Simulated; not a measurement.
AlN₂H₄Cl: molecular dynamics (part 1 of 4)

- system: AlN₂H₄Cl
- method: RKS r2SCANh/def2-SVP

It belongs to a series of runs on one base structure; here: dynamics from the highest image of the converged band. Figures and captions count atoms from 1; the log counts them from 0 in places.

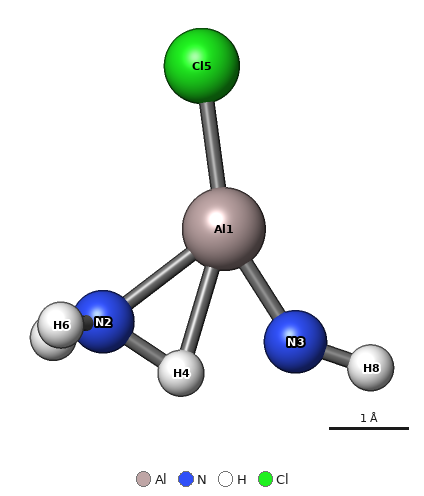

**Figure 1.** The structure as given in the input (ball-and-stick view, seen on its broad side; atoms are numbered from 1 in the order of the input). Sticks mark near contacts.

The input:
```yaml
crystal:
  periodic: [false, false, false]
  atoms:
    - { symbol: Al, position_ang: [-0.766551, 0.309252, 0.513484] }
    - { symbol: "N", position_ang: [0.809078, 0.451835, -0.619239] }
    - { symbol: "N", position_ang: [-0.459004, -1.360833, 0.462956] }
    - { symbol: H, position_ang: [0.616184, -0.693355, -0.367499] }
    - { symbol: Cl, position_ang: [-1.813181, 2.038614, 1.081692] }
    - { symbol: H, position_ang: [0.740857, 0.679798, -1.608906] }
    - { symbol: H, position_ang: [1.693147, 0.814914, -0.269032] }
    - { symbol: H, position_ang: [-0.82043, -2.240325, 0.806445] }
basis:
  gaussian: { orbitals: def2-SVP }
hamiltonian:
  xc: r2scanh
md:
  timestep: 0.5
  n_steps: 200
  ensemble: nve
  temperature: 300.0
  initial_velocities: maxwell_boltzmann
  seed: 6507
```

Machine: 2 threads of Intel Xeon (Granite Rapids), 16 GiB of memory available, shared host.

Command:
```bash
dft run input.yaml --threads 2 --pin off --max-ram 3072MiB --backend cpu --events-out ev --progress --plain --runs-dir out
```

What the program printed:
```
Engine: dft, x86_64-unknown-linux-gnu
Functional definition: r2SCANh
  parameter a = 0.1
  parameter k0 = 0.174
  parameter k1 = 0.065
  parameter a1 = 4.9479
  exchange = (1 - a)*r2scan_x(k0 = k0, k1 = k1, a1 = a1) + a*exact_x
  correlation = r2scan_c
881 factors; integrals over basis functions are off by at most 2.9e-4 eV
mean field evaluation 1: about -22141.6534 eV, gradient 7.7e1 eV
mean field evaluation 2: about -22076.6969 eV, gradient 1.4e2 eV
mean field evaluation 4: about -22154.1967 eV, gradient 1.6e1 eV
mean field evaluation 8: about -22154.7246 eV, gradient 3.9e-1 eV
mean field evaluation 16: about -22154.7250 eV, gradient 3.8e-5 eV
mean field -22154.72497821 eV, -814.1711259371 hartree, gradient 3.8e-5 eV, S^2 0.000000; 0 other end points of the search recorded, 0 dependent functions left out
the calculation of the forces begins
reference -22154.72498755 eV, -814.1711262806 hartree; 24, 24 occupied and 60, 60 virtual orbitals, 881 factors
md step     0: t =     0.00 fs  T =   300.0 K  F+E_penalty+E_count = -22154.72497821 eV  E_kin = 0.232668 eV  conserved = -22154.49231021 eV  (27 SCF iters)
these checks for a lower state are left out or cut short: starts, cluster_reference, orbital_swaps, neighbouring_geometries, increment
881 factors; integrals over basis functions are off by at most 2.9e-4 eV
mean field -22154.71911343 eV, -814.1709104107 hartree, gradient 1.6e-5 eV, S^2 0.000000; 0 other end points of the search recorded, 0 dependent functions left out
the calculation of the forces begins
reference -22154.71912279 eV, -814.1709107547 hartree; 24, 24 occupied and 60, 60 virtual orbitals, 881 factors
md step     1: t =     0.50 fs  T =   292.6 K  F+E_penalty+E_count = -22154.71911343 eV  E_kin = 0.226966 eV  conserved = -22154.49214739 eV  (30 SCF iters)
[... from here on the SCF iterations and repeated set-up lines of each step are left out, up to the last step ...]
md step     2: t =     1.00 fs  T =   273.7 K  F+E_penalty+E_count = -22154.70404232 eV  E_kin = 0.212263 eV  conserved = -22154.49177943 eV  (30 SCF iters)
md step     3: t =     1.50 fs  T =   250.3 K  F+E_penalty+E_count = -22154.68546755 eV  E_kin = 0.194093 eV  conserved = -22154.49137444 eV  (30 SCF iters)
md step     4: t =     2.00 fs  T =   230.4 K  F+E_penalty+E_count = -22154.66975590 eV  E_kin = 0.178678 eV  conserved = -22154.49107799 eV  (31 SCF iters)
md step     5: t =     2.50 fs  T =   220.0 K  F+E_penalty+E_count = -22154.66161253 eV  E_kin = 0.170634 eV  conserved = -22154.49097809 eV  (31 SCF iters)
md step     6: t =     3.00 fs  T =   221.2 K  F+E_penalty+E_count = -22154.66264031 eV  E_kin = 0.171543 eV  conserved = -22154.49109717 eV  (30 SCF iters)
md step     7: t =     3.50 fs  T =   231.5 K  F+E_penalty+E_count = -22154.67096328 eV  E_kin = 0.179569 eV  conserved = -22154.49139428 eV  (31 SCF iters)
md step     8: t =     4.00 fs  T =   245.1 K  F+E_penalty+E_count = -22154.68189680 eV  E_kin = 0.190126 eV  conserved = -22154.49177053 eV  (31 SCF iters)
md step     9: t =     4.50 fs  T =   254.6 K  F+E_penalty+E_count = -22154.68955813 eV  E_kin = 0.197475 eV  conserved = -22154.49208349 eV  (30 SCF iters)
md step    10: t =     5.00 fs  T =   254.0 K  F+E_penalty+E_count = -22154.68914580 eV  E_kin = 0.196963 eV  conserved = -22154.49218296 eV  (30 SCF iters)
md step    11: t =     5.50 fs  T =   241.5 K  F+E_penalty+E_count = -22154.67925936 eV  E_kin = 0.187278 eV  conserved = -22154.49198130 eV  (30 SCF iters)
md step    12: t =     6.00 fs  T =   221.3 K  F+E_penalty+E_count = -22154.66315996 eV  E_kin = 0.171625 eV  conserved = -22154.49153455 eV  (31 SCF iters)
md step    13: t =     6.50 fs  T =   202.1 K  F+E_penalty+E_count = -22154.64779669 eV  E_kin = 0.156733 eV  conserved = -22154.49106334 eV  (30 SCF iters)
md step    14: t =     7.00 fs  T =   192.8 K  F+E_penalty+E_count = -22154.64039858 eV  E_kin = 0.149553 eV  conserved = -22154.49084535 eV  (31 SCF iters)
md step    15: t =     7.50 fs  T =   197.6 K  F+E_penalty+E_count = -22154.64430716 eV  E_kin = 0.153286 eV  conserved = -22154.49102088 eV  (31 SCF iters)
md step    16: t =     8.00 fs  T =   213.3 K  F+E_penalty+E_count = -22154.65688437 eV  E_kin = 0.165402 eV  conserved = -22154.49148211 eV  (30 SCF iters)
md step    17: t =     8.50 fs  T =   231.0 K  F+E_penalty+E_count = -22154.67110073 eV  E_kin = 0.179145 eV  conserved = -22154.49195621 eV  (28 SCF iters)
md step    18: t =     9.00 fs  T =   241.6 K  F+E_penalty+E_count = -22154.67960518 eV  E_kin = 0.187404 eV  conserved = -22154.49220157 eV  (31 SCF iters)
md step    19: t =     9.50 fs  T =   240.2 K  F+E_penalty+E_count = -22154.67842811 eV  E_kin = 0.186289 eV  conserved = -22154.49213887 eV  (31 SCF iters)
md step    20: t =    10.00 fs  T =   227.5 K  F+E_penalty+E_count = -22154.66831440 eV  E_kin = 0.176468 eV  conserved = -22154.49184670 eV  (31 SCF iters)
md step    21: t =    10.50 fs  T =   209.1 K  F+E_penalty+E_count = -22154.65363393 eV  E_kin = 0.162155 eV  conserved = -22154.49147847 eV  (30 SCF iters)
md step    22: t =    11.00 fs  T =   192.0 K  F+E_penalty+E_count = -22154.64005282 eV  E_kin = 0.148872 eV  conserved = -22154.49118085 eV  (30 SCF iters)
md step    23: t =    11.50 fs  T =   182.0 K  F+E_penalty+E_count = -22154.63222184 eV  E_kin = 0.141173 eV  conserved = -22154.49104891 eV  (29 SCF iters)
md step    24: t =    12.00 fs  T =   182.0 K  F+E_penalty+E_count = -22154.63223179 eV  E_kin = 0.141118 eV  conserved = -22154.49111397 eV  (31 SCF iters)
md step    25: t =    12.50 fs  T =   190.5 K  F+E_penalty+E_count = -22154.63908015 eV  E_kin = 0.147732 eV  conserved = -22154.49134846 eV  (31 SCF iters)
md step    26: t =    13.00 fs  T =   203.0 K  F+E_penalty+E_count = -22154.64910364 eV  E_kin = 0.157428 eV  conserved = -22154.49167558 eV  (31 SCF iters)
md step    27: t =    13.50 fs  T =   213.1 K  F+E_penalty+E_count = -22154.65722320 eV  E_kin = 0.165242 eV  conserved = -22154.49198159 eV  (30 SCF iters)
md step    28: t =    14.00 fs  T =   214.9 K  F+E_penalty+E_count = -22154.65878199 eV  E_kin = 0.166646 eV  conserved = -22154.49213626 eV  (31 SCF iters)
md step    29: t =    14.50 fs  T =   205.7 K  F+E_penalty+E_count = -22154.65158750 eV  E_kin = 0.159549 eV  conserved = -22154.49203847 eV  (31 SCF iters)
md step    30: t =    15.00 fs  T =   187.9 K  F+E_penalty+E_count = -22154.63741846 eV  E_kin = 0.145736 eV  conserved = -22154.49168233 eV  (31 SCF iters)
md step    31: t =    15.50 fs  T =   168.6 K  F+E_penalty+E_count = -22154.62199074 eV  E_kin = 0.130784 eV  conserved = -22154.49120700 eV  (31 SCF iters)
md step    32: t =    16.00 fs  T =   157.1 K  F+E_penalty+E_count = -22154.61272374 eV  E_kin = 0.121864 eV  conserved = -22154.49085928 eV  (25 SCF iters)
md step    33: t =    16.50 fs  T =   160.0 K  F+E_penalty+E_count = -22154.61496481 eV  E_kin = 0.124115 eV  conserved = -22154.49084952 eV  (25 SCF iters)
md step    34: t =    17.00 fs  T =   177.5 K  F+E_penalty+E_count = -22154.62884583 eV  E_kin = 0.137650 eV  conserved = -22154.49119587 eV  (25 SCF iters)
md step    35: t =    17.50 fs  T =   202.9 K  F+E_penalty+E_count = -22154.64902781 eV  E_kin = 0.157324 eV  conserved = -22154.49170393 eV  (31 SCF iters)
md step    36: t =    18.00 fs  T =   226.3 K  F+E_penalty+E_count = -22154.66761789 eV  E_kin = 0.175512 eV  conserved = -22154.49210569 eV  (28 SCF iters)
md step    37: t =    18.50 fs  T =   239.8 K  F+E_penalty+E_count = -22154.67824219 eV  E_kin = 0.186015 eV  conserved = -22154.49222693 eV  (31 SCF iters)
md step    38: t =    19.00 fs  T =   240.8 K  F+E_penalty+E_count = -22154.67878489 eV  E_kin = 0.186729 eV  conserved = -22154.49205634 eV  (31 SCF iters)
md step    39: t =    19.50 fs  T =   232.1 K  F+E_penalty+E_count = -22154.67167761 eV  E_kin = 0.179970 eV  conserved = -22154.49170717 eV  (31 SCF iters)
md step    40: t =    20.00 fs  T =   220.3 K  F+E_penalty+E_count = -22154.66222662 eV  E_kin = 0.170890 eV  conserved = -22154.49133695 eV  (31 SCF iters)
md step    41: t =    20.50 fs  T =   212.9 K  F+E_penalty+E_count = -22154.65616506 eV  E_kin = 0.165082 eV  conserved = -22154.49108295 eV  (25 SCF iters)
md step    42: t =    21.00 fs  T =   214.6 K  F+E_penalty+E_count = -22154.65746830 eV  E_kin = 0.166442 eV  conserved = -22154.49102585 eV  (24 SCF iters)
md step    43: t =    21.50 fs  T =   226.7 K  F+E_penalty+E_count = -22154.66703750 eV  E_kin = 0.175858 eV  conserved = -22154.49117968 eV  (23 SCF iters)
md step    44: t =    22.00 fs  T =   246.2 K  F+E_penalty+E_count = -22154.68245881 eV  E_kin = 0.190964 eV  conserved = -22154.49149488 eV  (25 SCF iters)
md step    45: t =    22.50 fs  T =   266.8 K  F+E_penalty+E_count = -22154.69880311 eV  E_kin = 0.206934 eV  conserved = -22154.49186899 eV  (31 SCF iters)
md step    46: t =    23.00 fs  T =   281.2 K  F+E_penalty+E_count = -22154.71028425 eV  E_kin = 0.218120 eV  conserved = -22154.49216442 eV  (31 SCF iters)
md step    47: t =    23.50 fs  T =   283.9 K  F+E_penalty+E_count = -22154.71244965 eV  E_kin = 0.220206 eV  conserved = -22154.49224324 eV  (31 SCF iters)
md step    48: t =    24.00 fs  T =   273.7 K  F+E_penalty+E_count = -22154.70430870 eV  E_kin = 0.212281 eV  conserved = -22154.49202770 eV  (31 SCF iters)
md step    49: t =    24.50 fs  T =   255.1 K  F+E_penalty+E_count = -22154.68943727 eV  E_kin = 0.197865 eV  conserved = -22154.49157188 eV  (31 SCF iters)
md step    50: t =    25.00 fs  T =   237.2 K  F+E_penalty+E_count = -22154.67501561 eV  E_kin = 0.183931 eV  conserved = -22154.49108473 eV  (25 SCF iters)
md step    51: t =    25.50 fs  T =   229.2 K  F+E_penalty+E_count = -22154.66856603 eV  E_kin = 0.177727 eV  conserved = -22154.49083869 eV  (25 SCF iters)
md step    52: t =    26.00 fs  T =   235.8 K  F+E_penalty+E_count = -22154.67384061 eV  E_kin = 0.182852 eV  conserved = -22154.49098886 eV  (23 SCF iters)
md step    53: t =    26.50 fs  T =   254.1 K  F+E_penalty+E_count = -22154.68852589 eV  E_kin = 0.197076 eV  conserved = -22154.49145002 eV  (25 SCF iters)
md step    54: t =    27.00 fs  T =   275.4 K  F+E_penalty+E_count = -22154.70552525 eV  E_kin = 0.213568 eV  conserved = -22154.49195699 eV  (28 SCF iters)
md step    55: t =    27.50 fs  T =   289.7 K  F+E_penalty+E_count = -22154.71694461 eV  E_kin = 0.224694 eV  conserved = -22154.49225038 eV  (28 SCF iters)
md step    56: t =    28.00 fs  T =   291.2 K  F+E_penalty+E_count = -22154.71807013 eV  E_kin = 0.225849 eV  conserved = -22154.49222118 eV  (28 SCF iters)
md step    57: t =    28.50 fs  T =   280.1 K  F+E_penalty+E_count = -22154.70914491 eV  E_kin = 0.217218 eV  conserved = -22154.49192672 eV  (27 SCF iters)
md step    58: t =    29.00 fs  T =   261.8 K  F+E_penalty+E_count = -22154.69459267 eV  E_kin = 0.203073 eV  conserved = -22154.49152002 eV  (28 SCF iters)
md step    59: t =    29.50 fs  T =   244.4 K  F+E_penalty+E_count = -22154.68068799 eV  E_kin = 0.189521 eV  conserved = -22154.49116710 eV  (24 SCF iters)
md step    60: t =    30.00 fs  T =   234.6 K  F+E_penalty+E_count = -22154.67294096 eV  E_kin = 0.181949 eV  conserved = -22154.49099193 eV  (25 SCF iters)
md step    61: t =    30.50 fs  T =   236.0 K  F+E_penalty+E_count = -22154.67410224 eV  E_kin = 0.183052 eV  conserved = -22154.49105065 eV  (24 SCF iters)
md step    62: t =    31.00 fs  T =   247.5 K  F+E_penalty+E_count = -22154.68325034 eV  E_kin = 0.191926 eV  conserved = -22154.49132399 eV  (25 SCF iters)
md step    63: t =    31.50 fs  T =   263.5 K  F+E_penalty+E_count = -22154.69610467 eV  E_kin = 0.204383 eV  conserved = -22154.49172150 eV  (28 SCF iters)
md step    64: t =    32.00 fs  T =   276.4 K  F+E_penalty+E_count = -22154.70648976 eV  E_kin = 0.214392 eV  conserved = -22154.49209800 eV  (28 SCF iters)
md step    65: t =    32.50 fs  T =   279.0 K  F+E_penalty+E_count = -22154.70866061 eV  E_kin = 0.216373 eV  conserved = -22154.49228794 eV  (28 SCF iters)
md step    66: t =    33.00 fs  T =   267.8 K  F+E_penalty+E_count = -22154.69988843 eV  E_kin = 0.207720 eV  conserved = -22154.49216881 eV  (28 SCF iters)
md step    67: t =    33.50 fs  T =   245.7 K  F+E_penalty+E_count = -22154.68227880 eV  E_kin = 0.190533 eV  conserved = -22154.49174565 eV  (28 SCF iters)
md step    68: t =    34.00 fs  T =   220.9 K  F+E_penalty+E_count = -22154.66255662 eV  E_kin = 0.171355 eV  conserved = -22154.49120159 eV  (28 SCF iters)
md step    69: t =    34.50 fs  T =   204.2 K  F+E_penalty+E_count = -22154.64916605 eV  E_kin = 0.158334 eV  conserved = -22154.49083247 eV  (25 SCF iters)
md step    70: t =    35.00 fs  T =   202.3 K  F+E_penalty+E_count = -22154.64777661 eV  E_kin = 0.156918 eV  conserved = -22154.49085858 eV  (24 SCF iters)
md step    71: t =    35.50 fs  T =   215.0 K  F+E_penalty+E_count = -22154.65799752 eV  E_kin = 0.166741 eV  conserved = -22154.49125613 eV  (24 SCF iters)
md step    72: t =    36.00 fs  T =   234.6 K  F+E_penalty+E_count = -22154.67373180 eV  E_kin = 0.181956 eV  conserved = -22154.49177601 eV  (28 SCF iters)
md step    73: t =    36.50 fs  T =   251.1 K  F+E_penalty+E_count = -22154.68689618 eV  E_kin = 0.194763 eV  conserved = -22154.49213273 eV  (28 SCF iters)
md step    74: t =    37.00 fs  T =   257.4 K  F+E_penalty+E_count = -22154.69177447 eV  E_kin = 0.199595 eV  conserved = -22154.49217996 eV  (28 SCF iters)
md step    75: t =    37.50 fs  T =   252.0 K  F+E_penalty+E_count = -22154.68737052 eV  E_kin = 0.195422 eV  conserved = -22154.49194880 eV  (28 SCF iters)
md step    76: t =    38.00 fs  T =   239.2 K  F+E_penalty+E_count = -22154.67707008 eV  E_kin = 0.185493 eV  conserved = -22154.49157741 eV  (28 SCF iters)
md step    77: t =    38.50 fs  T =   226.1 K  F+E_penalty+E_count = -22154.66656444 eV  E_kin = 0.175340 eV  conserved = -22154.49122404 eV  (24 SCF iters)
md step    78: t =    39.00 fs  T =   219.6 K  F+E_penalty+E_count = -22154.66135751 eV  E_kin = 0.170344 eV  conserved = -22154.49101351 eV  (28 SCF iters)
md step    79: t =    39.50 fs  T =   224.0 K  F+E_penalty+E_count = -22154.66474941 eV  E_kin = 0.173734 eV  conserved = -22154.49101511 eV  (24 SCF iters)
md step    80: t =    40.00 fs  T =   239.1 K  F+E_penalty+E_count = -22154.67669998 eV  E_kin = 0.185464 eV  conserved = -22154.49123595 eV  (25 SCF iters)
md step    81: t =    40.50 fs  T =   260.6 K  F+E_penalty+E_count = -22154.69372674 eV  E_kin = 0.202112 eV  conserved = -22154.49161510 eV  (28 SCF iters)
md step    82: t =    41.00 fs  T =   281.0 K  F+E_penalty+E_count = -22154.70992226 eV  E_kin = 0.217899 eV  conserved = -22154.49202317 eV  (30 SCF iters)
md step    83: t =    41.50 fs  T =   292.4 K  F+E_penalty+E_count = -22154.71904081 eV  E_kin = 0.226754 eV  conserved = -22154.49228676 eV  (31 SCF iters)
md step    84: t =    42.00 fs  T =   290.1 K  F+E_penalty+E_count = -22154.71720929 eV  E_kin = 0.224955 eV  conserved = -22154.49225383 eV  (31 SCF iters)
md step    85: t =    42.50 fs  T =   275.0 K  F+E_penalty+E_count = -22154.70520202 eV  E_kin = 0.213310 eV  conserved = -22154.49189198 eV  (31 SCF iters)
md step    86: t =    43.00 fs  T =   254.6 K  F+E_penalty+E_count = -22154.68880027 eV  E_kin = 0.197442 eV  conserved = -22154.49135797 eV  (31 SCF iters)
md step    87: t =    43.50 fs  T =   239.0 K  F+E_penalty+E_count = -22154.67629469 eV  E_kin = 0.185348 eV  conserved = -22154.49094630 eV  (25 SCF iters)
md step    88: t =    44.00 fs  T =   236.1 K  F+E_penalty+E_count = -22154.67401460 eV  E_kin = 0.183114 eV  conserved = -22154.49090011 eV  (25 SCF iters)
md step    89: t =    44.50 fs  T =   246.9 K  F+E_penalty+E_count = -22154.68269662 eV  E_kin = 0.191468 eV  conserved = -22154.49122847 eV  (25 SCF iters)
md step    90: t =    45.00 fs  T =   265.1 K  F+E_penalty+E_count = -22154.69733327 eV  E_kin = 0.205625 eV  conserved = -22154.49170829 eV  (31 SCF iters)
md step    91: t =    45.50 fs  T =   281.6 K  F+E_penalty+E_count = -22154.71048538 eV  E_kin = 0.218423 eV  conserved = -22154.49206281 eV  (31 SCF iters)
md step    92: t =    46.00 fs  T =   289.3 K  F+E_penalty+E_count = -22154.71648878 eV  E_kin = 0.224351 eV  conserved = -22154.49213747 eV  (30 SCF iters)
md step    93: t =    46.50 fs  T =   286.2 K  F+E_penalty+E_count = -22154.71392765 eV  E_kin = 0.221982 eV  conserved = -22154.49194521 eV  (31 SCF iters)
md step    94: t =    47.00 fs  T =   275.9 K  F+E_penalty+E_count = -22154.70557475 eV  E_kin = 0.213969 eV  conserved = -22154.49160590 eV  (31 SCF iters)
md step    95: t =    47.50 fs  T =   264.8 K  F+E_penalty+E_count = -22154.69660936 eV  E_kin = 0.205345 eV  conserved = -22154.49126480 eV  (31 SCF iters)
md step    96: t =    48.00 fs  T =   259.6 K  F+E_penalty+E_count = -22154.69233902 eV  E_kin = 0.201298 eV  conserved = -22154.49104111 eV  (25 SCF iters)
md step    97: t =    48.50 fs  T =   264.7 K  F+E_penalty+E_count = -22154.69627248 eV  E_kin = 0.205265 eV  conserved = -22154.49100748 eV  (24 SCF iters)
md step    98: t =    49.00 fs  T =   280.8 K  F+E_penalty+E_count = -22154.70892855 eV  E_kin = 0.217746 eV  conserved = -22154.49118287 eV  (28 SCF iters)
md step    99: t =    49.50 fs  T =   304.3 K  F+E_penalty+E_count = -22154.72753807 eV  E_kin = 0.236013 eV  conserved = -22154.49152489 eV  (31 SCF iters)
md step   100: t =    50.00 fs  T =   328.6 K  F+E_penalty+E_count = -22154.74676010 eV  E_kin = 0.254836 eV  conserved = -22154.49192434 eV  (31 SCF iters)
md step   101: t =    50.50 fs  T =   345.9 K  F+E_penalty+E_count = -22154.76045328 eV  E_kin = 0.268233 eV  conserved = -22154.49222030 eV  (31 SCF iters)
md step   102: t =    51.00 fs  T =   350.6 K  F+E_penalty+E_count = -22154.76419899 eV  E_kin = 0.271942 eV  conserved = -22154.49225666 eV  (30 SCF iters)
md step   103: t =    51.50 fs  T =   342.6 K  F+E_penalty+E_count = -22154.75765302 eV  E_kin = 0.265677 eV  conserved = -22154.49197623 eV  (31 SCF iters)
md step   104: t =    52.00 fs  T =   327.3 K  F+E_penalty+E_count = -22154.74530058 eV  E_kin = 0.253803 eV  conserved = -22154.49149797 eV  (31 SCF iters)
md step   105: t =    52.50 fs  T =   313.9 K  F+E_penalty+E_count = -22154.73454665 eV  E_kin = 0.243460 eV  conserved = -22154.49108624 eV  (31 SCF iters)
md step   106: t =    53.00 fs  T =   310.4 K  F+E_penalty+E_count = -22154.73169901 eV  E_kin = 0.240712 eV  conserved = -22154.49098673 eV  (30 SCF iters)
```

Timing: the r2SCANh/def2-SVP dynamics run behind this (8 atoms in its input) took 4 min of wall time on 2 threads of Intel Xeon 6975P-C (Granite Rapids). The machine was shared, so the time is rough. The program was a development build.
